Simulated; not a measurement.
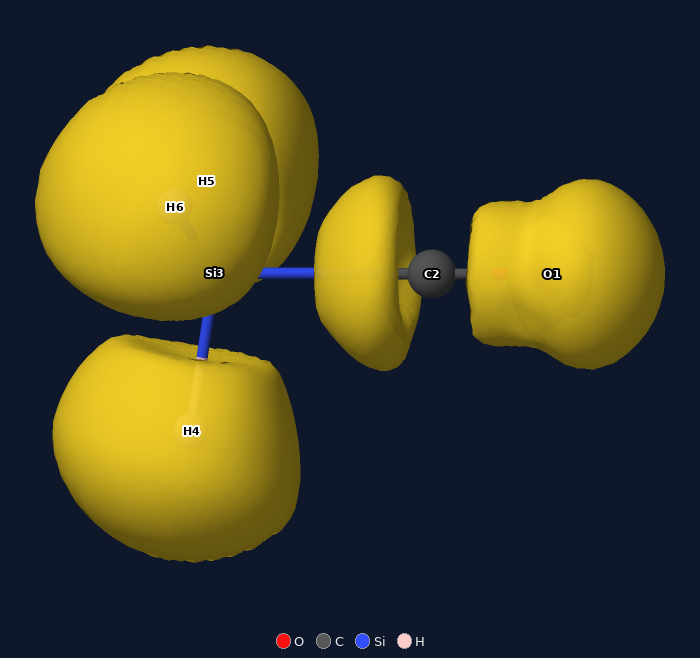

Figure. CH3OSi (charge +1). Isosurface of the electron localisation function at 0.75 (yellow), seen across its widest extent. Only the valence region is drawn (cores and ρ < 0.01 e/Å³ removed).

These are results of RKS B3LYP/def2-SVP, not measurements.

```yaml
atoms:
  - { symbol: O, position_ang: [1.0234, -1.9107, 0.9967] }
  - { symbol: C, position_ang: [0.5427, -1.0182, 0.5289] }
  - { symbol: Si, position_ang: [-0.3192, 0.5962, -0.3109] }
  - { symbol: H, position_ang: [-1.4642, -0.0708, -0.9648] }
  - { symbol: H, position_ang: [0.8037, 1.0308, -1.1676] }
  - { symbol: H, position_ang: [-0.5864, 1.3728, 0.9177] }
```

Identify the bonds, lone pairs and shells in this picture.

At this value the surface marks out one region between bonded C–Si atoms (shared pairs), three regions around hydrogen nuclei and one region on O in which the atom's valence shell and bonds are merged.

Values along some short contacts:
C–O (1.12 Å): the ELF peaks at about 0.85 between the atoms (a short, multiple covalent bond). C–Si (2.01 Å): the ELF peaks at about 1 between the atoms (localised, covalent bonding).

Cost: the B3LYP/def2-SVP relaxation behind this (6 atoms in its input) needed 4.2 s of wall time on one thread of Intel Xeon 6975P-C (Granite Rapids), with a peak memory of 0.14 GiB. Launch command: `dft run input.yaml --threads 1 --pin off --max-ram 2048MiB --backend cpu --events-out ev --progress --plain --runs-dir out`. The host was shared, and the program was a development build.
